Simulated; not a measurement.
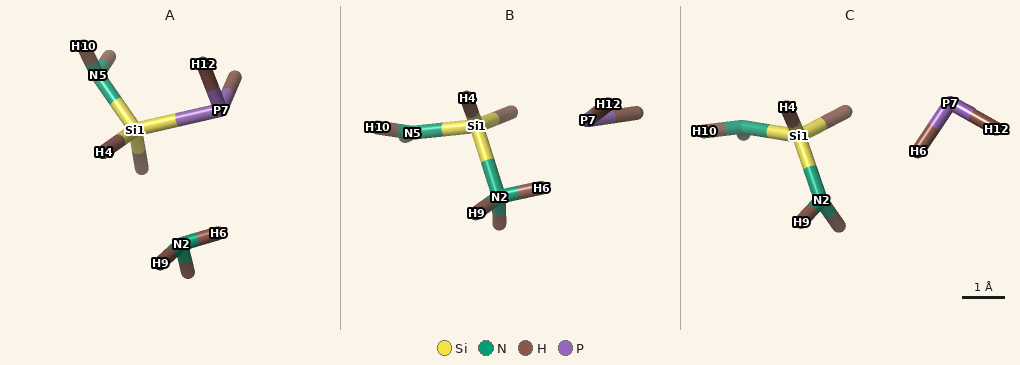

Three geometries of SiPN2H9: a saddle point and the two minima that it joins, in shuffled order. The picture is a stick view, seen at a tilt. Sticks join atoms that are closer than about 1.2 times the sum of their covalent radii (a little more with hydrogen).

Stationary points at PBE0-D4/def2-TZVP, single-point energies with CCSD(T)/CBS, SPW92 (LDA), BHLYP-D4, B3LYP-D4 (def2-TZVPP where no basis is named). The energies are electronic, without zero-point or thermal terms, and both ends are the minima reached downhill from the saddle, with any fragments still in contact. CCSD(T)/CBS stands for a frozen-core estimate: MP2 correlation extrapolated from def2-TZVPP and def2-QZVPP, CCSD(T) minus MP2 from the smaller set.

Q: Identify the saddle point and describe the reaction.

A: Frame B is the saddle point. Counted by bonded pieces, C holds PH₃ + SiH₆N₂ and A holds NH₃ + SiPH₆N. From C over the saddle to A, bonds form: P–Si (4.06 → 2.92 → 2.27 Å), H–N (2.84 → 1.11 → 1.01 Å). Bonds break: N–Si (1.72 → 1.88 → 3.15 Å), H–P (1.42 → 2.01 → 3.05 Å). The saddle has one imaginary mode, 302i cm⁻¹. With CCSD(T)/CBS the barrier is 42.0 kcal/mol from C and 34.1 kcal/mol from A, and A lies 7.8 kcal/mol above C.

```
      level  barrier from C (kcal/mol)  barrier from A (kcal/mol)  A less C (kcal/mol)
CCSD(T)/CBS                       42.0                       34.1                  7.8
SPW92 (LDA)                       28.0                       22.9                  5.1
   BHLYP-D4                       44.5                       35.5                  9.1
   B3LYP-D4                       41.3                       33.5                  7.8
```

Against CCSD(T)/CBS, B3LYP-D4 comes closest on the barrier from C (−0.6 kcal/mol) and SPW92 (LDA) misses most (−13.9 kcal/mol).

Limits of the set-up: the start holds two separate molecules, 2.8 Å apart at their closest, whose relative position is a soft coordinate.

Timing: 12 of the runs behind this (inputs of 13 atoms) took 0.8 to 82 s of wall time each (median 1.8 s), on 8 threads of Arm Neoverse V2. Among them: B3LYP-D4/def2-TZVPP (3 runs), 1.4 to 1.8 s each; BHLYP-D4/def2-TZVPP (3 runs), 1.6 to 2 s each; PBE0-D4/def2-TZVP vibrational analysis (3 runs), 74 to 82 s each. Launch command: `dft run in.yaml --threads 8 --pin off --events-out ev --progress --plain --max-ram 19148MiB`. Each time covers all that its run computed. The hosts were shared, so the times are rough. The program was a development build.
